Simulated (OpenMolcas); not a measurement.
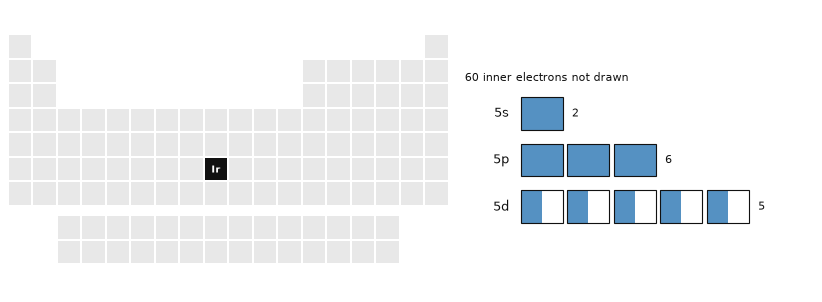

Fig. 1: Left, the place of iridium in the periodic table; right, the outer shells of the leading configuration of the lowest level: a box for each of the 2l + 1 orbitals, shaded by the share of the shell that is filled, with the electron count at the right.

# Multiconfigurational calculation: Ir⁴⁺ complex (part 1 of 2)

Ir⁴⁺ with 6 ligands (F; tetragonal octahedron, 1.86 Å), neutralised by 6 outer point charges of +0.33 e, whose field is part of the energies. Computed at this level: state-averaged CASSCF, active space 5 electrons in the shell 5d, basis ANO-RCC-VTZP on the metal and ANO-RCC-VDZP on the ligands, DKH2 scalar Hamiltonian, spin-orbit coupling by RASSI with atomic mean-field integrals (OpenMolcas).

## The input
```
&GATEWAY
Coord
7

Ir 0.0 0.0 0.0
F 1.860000 0.000000 0.000000
F 0.000000 1.860000 0.000000
F -1.860000 0.000000 0.000000
F 0.000000 -1.860000 0.000000
F 0.000000 0.000000 2.120400
F 0.000000 0.000000 -2.120400
Basis=Ir.ANO-RCC-VTZP,F.ANO-RCC-VDZP
Group=XYZ
NoMove
AngMom=0.0 0.0 0.0
AMFI
RICD
XField
3 Angstrom 0
4.460000 0.000000 0.000000 0.333333
0.000000 4.460000 0.000000 0.333333
0.000000 0.000000 4.720400 0.333333
&SEWARD
&RASSCF
FileOrb=start.orb
Symmetry=1
Spin=6
nActEl=5 0 0
Inactive=30 34
Ras2=5 0
CIRoot=1 1 1
SDav=1
CIMx=300
Iter=150 100
PrWF=0.3
OrbListing=Nothing
MaxOrb=0
LevShft=1.0
>>> COPY $Project.JobIph JOB001
&RASSCF
FileOrb=start.orb
Symmetry=1
Spin=4
nActEl=5 0 0
Inactive=30 34
Ras2=5 0
CIRoot=24 24 1
SDav=24
CIMx=300
Iter=150 100
PrWF=0.3
OrbListing=Nothing
MaxOrb=0
LevShft=1.0
>>> COPY $Project.JobIph JOB002
&RASSCF
FileOrb=start.orb
Symmetry=1
Spin=2
nActEl=5 0 0
Inactive=30 34
Ras2=5 0
CIRoot=75 75 1
SDav=75
CIMx=300
Iter=150 100
PrWF=0.3
OrbListing=Nothing
MaxOrb=0
LevShft=1.0
>>> COPY $Project.JobIph JOB003
&RASSI
NrOfJobIphs=3 1 24 75
1
1 2 3 4 5 6 7 8 9 10 11 12 13 14 15 16 17 18 19 20 21 22 23 24
1 2 3 4 5 6 7 8 9 10 11 12 13 14 15 16 17 18 19 20 21 22 23 24 25 26 27
28 29 30 31 32 33 34 35 36 37 38 39 40 41 42 43 44 45 46 47 48 49 50 51
52 53 54 55 56 57 58 59 60 61 62 63 64 65 66 67 68 69 70 71 72 73 74 75
IphNames
JOB001
JOB002
JOB003
EJob
SpinOrbit
DIPRint=1.0
SOCoupling=1000.0
Subsets=2
Property=9
'ANGMOM' 1 'ANGMOM' 2 'ANGMOM' 3 'MLTPL  1' 1 'MLTPL  1' 2 'MLTPL  1' 3
'AMFI' 1 'AMFI' 2 'AMFI' 3
SOProperty=3
'ANGMOM' 1 'ANGMOM' 2 'ANGMOM' 3
```

The file start.orb holds starting orbitals from an earlier step. A driver script formed the levels outside the program, from RASSI's spin-orbit matrix and the active-space energies, averaged over the components of each term or state.

Launched with:
```bash
OMP_NUM_THREADS=1 MOLCAS_MEM=2457 MOLCAS_PROJECT=a pymolcas a.inp > a.log  # once for each step of the input, in one work folder
```

## Output (extracts)
```
--- SEWARD ---
Basis set label: IR.ANO-RCC...8S7P5D3F1G.

      Electronic valence basis set:
      ------------------
      Associated Effective Charge  77.000000 au
      Associated Actual Charge     77.000000 au
      Nuclear Model: Point charge

      Shell  nPrim  nBasis  Cartesian Spherical Contaminant
         s      24       8        X
         p      21       7        X
         d      15       5                 X
         f      11       3                 X
         g       4       1                 X
                  Relativistic Douglas-Kroll-Hess integrals:
                    - DKH order of Hamiltonian: 2
                    - DKH order of Properties : 0
                  Atomic mean-field integrals
--- RASSCF ---
Wave function specifications:
      -----------------------------

      Number of closed shell electrons         128
      Number of electrons in active shells       5
      Max number of holes in RAS1 space          0
      Max nr of electrons in RAS3 space          0
      Number of inactive orbitals               64
      Number of active orbitals                  5
      Number of secondary orbitals              99
      Spin quantum number                      2.5
      State symmetry                             1
Orbital specifications:
      -----------------------

      Symmetry species                           1   2
                                                ag  au
      Frozen orbitals                            0   0
      Inactive orbitals                         30  34
      Active orbitals                            5   0
      RAS1 orbitals                              0   0
      RAS2 orbitals                              5   0
      RAS3 orbitals                              0   0
      Secondary orbitals                        49  50
      Deleted orbitals                           0   0
      Number of basis functions                 84  84
      Number of CSFs                             1
      Number of root(s) required                 1
      Iter CI   SX   CI       RASSCF       Energy    max ROT     max BLB   max BLB  Level Ln srch  Step   QN
          iter iter root      energy       change     param      element    value   shift minimum  type update
 Nr of preliminary CI iterations:   1
      Total energies have been shifted. Add               -18000.00 au
        1   1   12    1  -407.13343509    0.00E+00  -9.41E-02   35  50 1  3.77E-01*  1.31   0.00    SX    NO
        2   1   13    1  -408.22156503   -1.09E+00*  8.88E-02   24  35 1 -1.34E-01*  0.97   0.00    SX    NO
        3   1   13    1  -408.44360340   -2.22E-01*  5.19E-02   24  35 1 -6.38E-02*  0.80   0.00    SX    NO
        4   1   12    1  -408.48236077   -3.88E-02*  2.66E-02   30  33 1  3.15E-02*  0.74   0.00    SX    NO
        5   1   12    1  -408.49144367   -9.08E-03*  2.35E-02   30  33 1  1.90E-02*  0.73   1.99    LS   YES
        6   1   12    1  -408.49441200   -2.97E-03*  1.09E-02   13  38 2  1.36E-02*  0.72   1.12    QN   YES
        7   1   11    1  -408.49520243   -7.90E-04* -5.90E-03   16  51 2  5.12E-03*  0.71   1.13    QN   YES
        8   1   10    1  -408.49542386   -2.21E-04*  2.10E-03   30  33 1  1.52E-03*  0.71   1.19    QN   YES
        9   1    9    1  -408.49544926   -2.54E-05* -1.26E-03   30  33 1  7.78E-04*  0.71   1.34    QN   YES
       10   1    9    1  -408.49545488   -5.62E-06* -6.50E-04   30  33 1  3.26E-04*  0.71   1.38    QN   YES
       11   1    8    1  -408.49545614   -1.26E-06* -1.75E-04   30  51 1 -1.24E-04*  0.71   1.28    QN   YES
       12   1    7    1  -408.49545633   -1.84E-07* -3.57E-05   30  51 1 -6.93E-05   0.71   1.28    QN   YES
       13   1    7    1  -408.49545635   -2.61E-08* -1.66E-05   30  51 1 -2.93E-05   0.71   1.29    QN   YES
       14   1    5    1  -408.49545636   -4.11E-09   7.01E-06   30  51 1 -9.10E-06   0.71   1.32    QN   YES
      Convergence after 14 iterations
       15   1    5    1  -408.49545636   -6.95E-10   7.01E-06   28  43 2  3.33E-06   0.71   1.32    QN   YES
      Natural orbitals and occupation numbers for root  1
      sym 1:   1.000000   1.000000   1.000000   1.000000   1.000000
::    RASSCF root number  1 Total energy: -18408.49545636
--- RASSCF ---
Wave function specifications:
      -----------------------------

      Number of closed shell electrons         128
      Number of electrons in active shells       5
      Max number of holes in RAS1 space          0
      Max nr of electrons in RAS3 space          0
      Number of inactive orbitals               64
      Number of active orbitals                  5
      Number of secondary orbitals              99
      Spin quantum number                      1.5
      State symmetry                             1
Orbital specifications:
      -----------------------

      Symmetry species                           1   2
                                                ag  au
      Frozen orbitals                            0   0
      Inactive orbitals                         30  34
      Active orbitals                            5   0
      RAS1 orbitals                              0   0
      RAS2 orbitals                              5   0
      RAS3 orbitals                              0   0
      Secondary orbitals                        49  50
      Deleted orbitals                           0   0
      Number of basis functions                 84  84
      Number of CSFs                            24
      Number of root(s) required                24
      Iter CI   SX   CI       RASSCF       Energy    max ROT     max BLB   max BLB  Level Ln srch  Step   QN
          iter iter root      energy       change     param      element    value   shift minimum  type update
 Nr of preliminary CI iterations:   1
      Total energies have been shifted. Add               -18000.00 au
        1   1   11    0  -408.36515176    0.00E+00  -1.16E-02   24  31 1 -1.35E-02*  0.70   0.00    SX    NO
        2   1   12    0  -408.36689874   -1.75E-03*  6.88E-03   24  31 1 -7.67E-03*  0.70   0.00    SX    NO
        3   1   11    0  -408.36746066   -5.62E-04*  4.43E-03   26  34 1 -4.94E-03*  0.69   0.00    SX    NO
        4   1   10    0  -408.36765957   -1.99E-04*  2.85E-03   25  32 1 -3.17E-03*  0.69   0.00    SX    NO
        5   1   10    0  -408.36773326   -7.37E-05*  4.19E-03   25  32 1 -2.04E-03*  0.69   2.50    LS   YES
        6   1    9    0  -408.36777771   -4.44E-05* -6.22E-04   22  35 1  5.30E-04*  0.69   1.08    QN   YES
        7   1    8    0  -408.36777942   -1.72E-06*  5.30E-04   22  35 1  3.19E-04*  0.69   1.46    QN   YES
        8   1    7    0  -408.36778019   -7.64E-07* -1.81E-04   22  35 1  1.08E-04*  0.69   1.11    QN   YES
        9   1    7    0  -408.36778028   -9.40E-08*  4.06E-05   28  44 2 -4.53E-05   0.69   1.18    QN   YES
       10   1    6    0  -408.36778030   -1.51E-08* -1.86E-05   28  44 2 -1.72E-05   0.69   1.40    QN   YES
       11   1    5    0  -408.36778030   -3.78E-09   1.03E-05   22  35 1 -8.77E-06   0.69   1.29    QN   YES
      Convergence after 11 iterations
       12   1    5    0  -408.36778030   -5.82E-10   1.03E-05   26  53 2  2.90E-06   0.69   1.29    QN   YES
      Natural orbitals and occupation numbers for root  1
      sym 1:   1.994857   1.000000   0.005143   1.000000   1.000000
      Natural orbitals and occupation numbers for root  2
      sym 1:   1.002373   0.997628   0.007931   1.991570   1.000498
      Natural orbitals and occupation numbers for root  3
      sym 1:   1.991570   1.002373   1.000498   0.997628   0.007931
::    RASSCF root number  1 Total energy: -18408.56442148
::    RASSCF root number  2 Total energy: -18408.55893772
::    RASSCF root number  3 Total energy: -18408.55893772
::    RASSCF root number  4 Total energy: -18408.47681223
::    RASSCF root number  5 Total energy: -18408.47681223
::    RASSCF root number  6 Total energy: -18408.44742984
::    RASSCF root number  7 Total energy: -18408.44280481
::    RASSCF root number  8 Total energy: -18408.40179854
::    RASSCF root number  9 Total energy: -18408.39474922
::    RASSCF root number 10 Total energy: -18408.38992042
::    RASSCF root number 11 Total energy: -18408.38992042
::    RASSCF root number 12 Total energy: -18408.38056561
::    RASSCF root number 13 Total energy: -18408.38030315
::    RASSCF root number 14 Total energy: -18408.37772742
::    RASSCF root number 15 Total energy: -18408.33348969
::    RASSCF root number 16 Total energy: -18408.33348969
::    RASSCF root number 17 Total energy: -18408.33204168
::    RASSCF root number 18 Total energy: -18408.26430309
::    RASSCF root number 19 Total energy: -18408.26430309
::    RASSCF root number 20 Total energy: -18408.26018362
::    RASSCF root number 21 Total energy: -18408.26005055
::    RASSCF root number 22 Total energy: -18408.20719740
::    RASSCF root number 23 Total energy: -18408.16526379
::    RASSCF root number 24 Total energy: -18408.16526379
--- RASSCF ---
Wave function specifications:
      -----------------------------

      Number of closed shell electrons         128
      Number of electrons in active shells       5
      Max number of holes in RAS1 space          0
      Max nr of electrons in RAS3 space          0
      Number of inactive orbitals               64
      Number of active orbitals                  5
      Number of secondary orbitals              99
      Spin quantum number                      0.5
      State symmetry                             1
Orbital specifications:
      -----------------------

      Symmetry species                           1   2
                                                ag  au
      Frozen orbitals                            0   0
      Inactive orbitals                         30  34
      Active orbitals                            5   0
      RAS1 orbitals                              0   0
      RAS2 orbitals                              5   0
      RAS3 orbitals                              0   0
      Secondary orbitals                        49  50
      Deleted orbitals                           0   0
      Number of basis functions                 84  84
      Number of CSFs                            75
      Number of root(s) required                75
      Iter CI   SX   CI       RASSCF       Energy    max ROT     max BLB   max BLB  Level Ln srch  Step   QN
          iter iter root      energy       change     param      element    value   shift minimum  type update
 Nr of preliminary CI iterations:   1
      Total energies have been shifted. Add               -18000.00 au
        1   1   11    0  -408.29277485    0.00E+00  -6.17E-03   25  34 1 -6.87E-03*  0.67   0.00    SX    NO
        2   1   11    0  -408.29342143   -6.47E-04*  3.65E-03   25  34 1 -4.07E-03*  0.67   0.00    SX    NO
        3   1   11    0  -408.29362946   -2.08E-04*  2.41E-03   25  34 1 -2.69E-03*  0.67   0.00    SX    NO
        4   1   10    0  -408.29370394   -7.45E-05*  1.55E-03   25  34 1 -1.73E-03*  0.67   0.00    SX    NO
        5   1   10    0  -408.29373213   -2.82E-05*  2.31E-03   25  34 1 -1.14E-03*  0.67   2.50    LS   YES
        6   1    9    0  -408.29374980   -1.77E-05*  4.42E-04   25  34 1 -2.57E-04*  0.67   1.11    QN   YES
        7   1    8    0  -408.29375070   -8.95E-07*  3.12E-04   22  33 1 -1.59E-04*  0.67   1.71    LS   YES
        8   1    8    0  -408.29375088   -1.86E-07*  1.40E-04   22  33 1 -1.17E-04*  0.67   1.00    QN   YES
        9   1    7    0  -408.29375109   -2.06E-07*  7.71E-05   27  33 1 -4.00E-05   0.67   1.55    LS   YES
       10   1    7    0  -408.29375112   -2.98E-08* -2.17E-05   28  44 2 -3.58E-05   0.67   1.00    QN   YES
       11   1    7    0  -408.29375113   -1.25E-08* -2.97E-05   32  44 2 -1.41E-05   0.67   1.64    QN   YES
       12   1    6    0  -408.29375114   -5.87E-09  -8.60E-06   27  52 2  6.09E-06   0.67   1.10    QN   YES
      Convergence after 12 iterations
       13   1    6    0  -408.29375114   -5.38E-10  -8.60E-06   23  45 1  3.93E-06   0.67   1.10    QN   YES
      Natural orbitals and occupation numbers for root  1
      sym 1:   1.010726   1.980577   0.014298   1.980577   0.013823
      Natural orbitals and occupation numbers for root  2
      sym 1:   1.029710   1.961766   0.045025   1.959385   0.004113
      Natural orbitals and occupation numbers for root  3
      sym 1:   1.959385   1.961766   0.045025   1.029710   0.004113
::    RASSCF root number  1 Total energy: -18408.61636015
::    RASSCF root number  2 Total energy: -18408.59810319
::    RASSCF root number  3 Total energy: -18408.59810319
::    RASSCF root number  4 Total energy: -18408.51223864
::    RASSCF root number  5 Total energy: -18408.50513957
::    RASSCF root number  6 Total energy: -18408.50513957
::    RASSCF root number  7 Total energy: -18408.50323794
::    RASSCF root number  8 Total energy: -18408.50168565
::    RASSCF root number  9 Total energy: -18408.49697403
::    RASSCF root number 10 Total energy: -18408.49697403
::    RASSCF root number 11 Total energy: -18408.49261246
::    RASSCF root number 12 Total energy: -18408.44589268
::    RASSCF root number 13 Total energy: -18408.44326063
::    RASSCF root number 14 Total energy: -18408.42872187
::    RASSCF root number 15 Total energy: -18408.42872187
::    RASSCF root number 16 Total energy: -18408.41034532
::    RASSCF root number 17 Total energy: -18408.41034532
::    RASSCF root number 18 Total energy: -18408.39429978
::    RASSCF root number 19 Total energy: -18408.39429978
::    RASSCF root number 20 Total energy: -18408.38632647
::    RASSCF root number 21 Total energy: -18408.38046799
::    RASSCF root number 22 Total energy: -18408.37940787
::    RASSCF root number 23 Total energy: -18408.37688797
::    RASSCF root number 24 Total energy: -18408.37671087
::    RASSCF root number 25 Total energy: -18408.37027619
::    RASSCF root number 26 Total energy: -18408.35959217
::    RASSCF root number 27 Total energy: -18408.35541379
::    RASSCF root number 28 Total energy: -18408.34265518
::    RASSCF root number 29 Total energy: -18408.33871839
::    RASSCF root number 30 Total energy: -18408.33871839
```

(Continued in part 2.) Outcome of the run: converged.

The OpenMolcas run behind this (7 atoms in its input) took 63 s of wall time on one thread of Arm Neoverse V2. The host was shared, so the time is rough.
